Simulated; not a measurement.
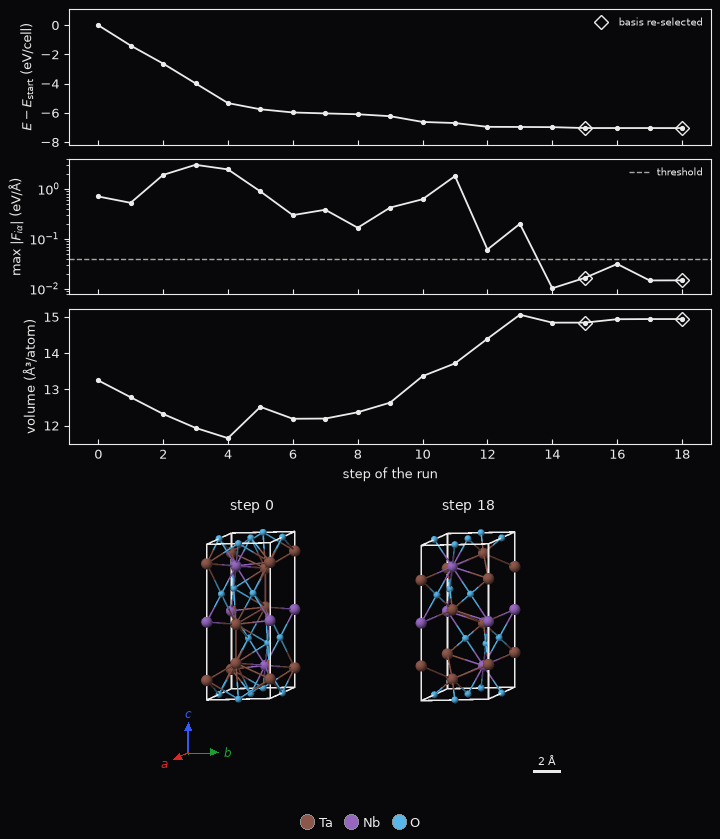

First and last geometry of a relaxation of crystalline Ta2NbO3 (a generated structure, set up in R-3m) (coarse preliminary run), with the history of the run. A ball-and-stick model of the conventional cell (3 times the calculation's cell), seen slightly off an axis. Lengths and directions refer to the drawn axes.

Level of theory: DFT PBE, scalar-relativistic, plane waves, PAW.

Input file:
```yaml
crystal:
  lattice:
    - [2.40116304, 1.38631213, 3.98032526]
    - [-2.40116304, 1.38631213, 3.98032526]
    - [0.0, -2.77262425, 3.98032526]
  atoms:
    - { symbol: Ta, position: [0.87487203, 0.87487203, 0.87487203] }
    - { symbol: Ta, position: [0.12512797, 0.12512797, 0.12512797] }
    - { symbol: Nb, position: [0.5, 0.5, 0.5] }
    - { symbol: O, position: [0.0, 0.5, 0.5] }
    - { symbol: O, position: [0.5, 0.0, 0.5] }
    - { symbol: O, position: [0.5, 0.5, 0.0] }
basis:
  ecutwfc: 420
kpoints:
  mp_grid: { grid: [6, 6, 6] }
hamiltonian:
  xc: pbe
scf:
  occupations: { method: gaussian, width: 0.1 }
  lower_state_search: "off"
output:
  forces: true
  stress: true
  eigenvalues: true
relax:
  adjacent_minimum: "off"
  f_tol: 0.04
  max_steps: 70
  cell: { stress_tol: 0.4 }
```

Run as
```bash
dft run input.yaml --threads 1 --pin off --max-ram 2560MiB --backend cpu --events-out ev --progress --plain --runs-dir out
```

Q: Did the run converge, and what did it change?

A: It converged. The largest moves relative to the cell, 1.17 Å, are those of Ta1 and Ta2. Ta1 goes along −c. O and Nb stay in place. The drawn cell changes as follows: a = b 4.802 → 5.108 Å (+6.4 %), c 11.941 → 11.903 Å (−0.3 %); the volume changes by +12.8 %. Some distances before and after: Ta1–Ta2 2.988 → 5.325 Å, Ta1–Nb3 4.476 → 3.289 Å, Ta1–O4 2.847 → 1.969 Å, Ta1–O4 (another image) 2.828 → 3.689 Å. Near contacts open: Ta1–Ta2 (2.99 → 5.32 Å). Bond angles that change, for instance: Ta1–O5–Nb3 64.0° → 85.1°, Ta1–O5–Nb3 116.0° → 94.9°. The space group stays R-3m (No. 166). The energy falls by 7.036 eV per cell of the calculation in 16 accepted moves (18 points after the start). The largest force component goes from 0.7 to 0.015 eV/Å. Pressure: −13.81 GPa at the start and −0.03 GPa at the end. The SCF was repeated twice at an unchanged geometry on a basis and grid sized afresh for the cell, which shifted the energy by 61.4 meV per cell of the calculation at most.

| step | E − E(0), meV/atom | largest force component, eV/Å | pressure, GPa | volume, Å³/atom | note |
| --- | --- | --- | --- | --- | --- |
| 0 | 0.00 | 0.7046 | -13.81 | 13.250 |  |
| 1 | -232.07 | 0.5260 | -11.37 | 12.785 |  |
| 2 | -437.37 | 1.9065 | -6.69 | 12.324 |  |
| 3 | -662.62 | 3.0372 | -1.57 | 11.939 |  |
| 4 | -887.99 | 2.4572 | 5.19 | 11.656 |  |
| 5 | -958.26 | 0.8891 | -6.53 | 12.519 |  |
| 6 | -994.66 | 0.2981 | 0.72 | 12.191 |  |
| 7 | -1005.38 | 0.3822 | 2.86 | 12.196 |  |
| 8 | -1014.89 | 0.1667 | 4.34 | 12.370 |  |
| 9 | -1037.10 | 0.4226 | 6.17 | 12.636 |  |
| 10 | -1102.67 | 0.6201 | 5.24 | 13.367 |  |
| 11 | -1115.03 | 1.8058 | 16.14 | 13.720 |  |
| 12 | -1158.53 | 0.0610 | 2.97 | 14.400 |  |
| 13 | -1159.82 | 0.1997 | -0.82 | 15.062 |  |
| 14 | -1161.96 | 0.0102 | 0.00 | 14.844 |  |
| 15 | -1172.19 | 0.0165 | 0.98 | 14.844 | same geometry, new basis |
| 16 | -1172.24 | 0.0313 | 0.00 | 14.938 |  |
| 17 | -1172.28 | 0.0147 | -0.04 | 14.942 |  |
| 18 | -1172.59 | 0.0147 | -0.03 | 14.942 | same geometry, new basis |

Timing: the PBE cell relaxation behind this (6 atoms in its input) took 55 s (wall time) on one thread of Intel Xeon 6975P-C (Granite Rapids), with a peak memory of 0.45 GiB. The host was shared, so the time is rough. The program was a development build.
